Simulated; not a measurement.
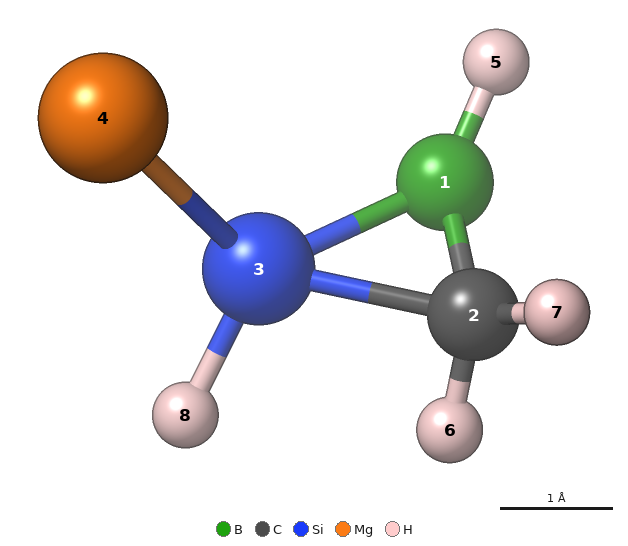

Orthographic view. Depth is shown by fading: the farther an atom, the more it takes the colour of the background. The species has charge +1 and is a spin singlet. The computed structure is the end point of a PBE0-D4/def2-TZVP optimisation. No frequency run is at hand to confirm it as a minimum.

Give the geometry as a Z-matrix, atoms in numerical order, with these reference atoms: 2 to 1; 3 to 1, 2; 4 to 3, 1, 2; 5 to 1, 2, 3; 6 to 2, 1, 5; 7 to 2, 6, 3; 8 to 3, 1, 5.

```
B  
C    1   1.491
Si   1   1.927   2    70.0
Mg   3   2.588   1   116.8   2   109.4
H    1   1.182   2   137.6   3   140.8
H    2   1.095   1   124.2   5  -150.2
H    2   1.089   6   110.4   3   143.9
H    3   1.482   1   134.4   5   157.0
```

The PBE0-D4/def2-TZVP run behind this (8 atoms in its input) took 38 s of wall time on 2 threads of Intel Xeon Platinum 8259CL. The host was shared with other jobs. The program was a development build.
